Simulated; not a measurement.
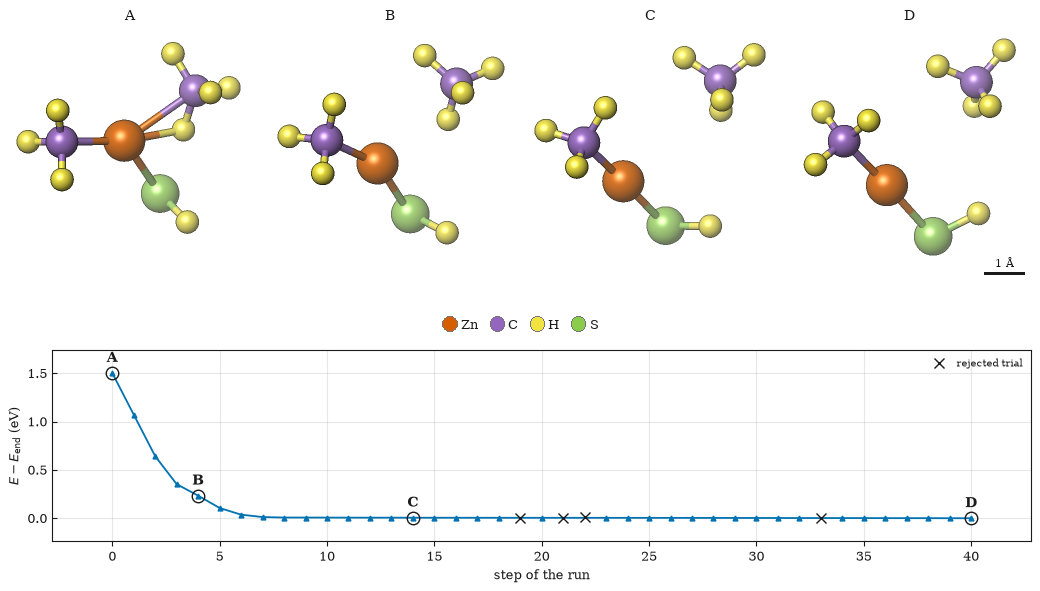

Frames of a relaxation of C$_{2}$H$_{8}$SZn (started from a transition state, displaced along its imaginary mode), marked on the history of the run. The picture is a ball-and-stick view, seen at a tilt.

The calculation used RKS PBE0-D4/def2-TZVP.

Input file:
```yaml
crystal:
  periodic: [false, false, false]
  atoms:
    - {symbol: Zn, position_ang: [-0.336977, -0.253555, -0.152875]}
    - {symbol: C, position_ang: [0.876150, 1.271134, 0.940701]}
    - {symbol: C, position_ang: [-0.455715, -2.195172, -0.292064]}
    - {symbol: H, position_ang: [-0.008664, 1.451943, 0.167690]}
    - {symbol: S, position_ang: [-1.454400, 1.615842, -1.104033]}
    - {symbol: H, position_ang: [1.873010, 0.952231, 0.586159]}
    - {symbol: H, position_ang: [0.907819, 2.355576, 1.086561]}
    - {symbol: H, position_ang: [0.717333, 0.817516, 1.937069]}
    - {symbol: H, position_ang: [-1.476686, -2.466996, -0.014074]}
    - {symbol: H, position_ang: [-0.324067, -2.444182, -1.347825]}
    - {symbol: H, position_ang: [0.245243, -2.775530, 0.303577]}
    - {symbol: H, position_ang: [-0.562947, 1.671293, -2.110885]}
basis:
  gaussian: {orbitals: def2-TZVP}
hamiltonian: {xc: pbe0, dispersion: d4}
relax: {f_tol: 0.005, max_steps: 200}
```

Command:
```bash
dft run in.yaml --threads 8 --pin off --events-out ev --progress --plain --max-ram 19148MiB
```

**Describe the path.**

The largest move after the best rigid fit is that of Zn1, 1.22 Å. By element the largest moves are Zn 1.22 Å, S 1.17 Å, H 1.07 Å, C 0.22 Å. Among the contacts that change: H4–S5 1.932 → 3.487 Å, Zn1–H4 1.766 → 3.232 Å, Zn1–C2 2.234 → 3.490 Å, Zn1–S5 2.377 → 2.179 Å. Bonds break, among them: Zn1–C2 (2.23 → 3.49 Å), Zn1–H4 (1.77 → 3.23 Å). Among the angles between lasting bonds that change: C3–Zn1–S5 136.5° → 178.2°, H4–C2–H7 87.6° → 109.2°, H4–C2–H8 122.8° → 109.8°. Over 36 accepted moves (40 points after the start) the energy falls by 1.503 eV. Largest force component: 0.98 eV/Å at the start, 0.0039 eV/Å at the end. The line search rejected the trial steps at points 19, 21, 22, 33 of the run, counted from 0. The forces were under the threshold at step 15 (counted from 0), but the run went on from there. From step 0 to 4: Zn1 moves most (0.67 Å), energy −1.269 eV. From step 4 to 14: Zn1 moves most (0.58 Å), energy −0.228 eV. From step 14 to 40: H9 moves most (0.69 Å), energy −0.005 eV.

The PBE0-D4/def2-TZVP run behind this (12 atoms in its input) took 85 s on 8 threads of Arm Neoverse V2. The host was shared, and the program was a development build.
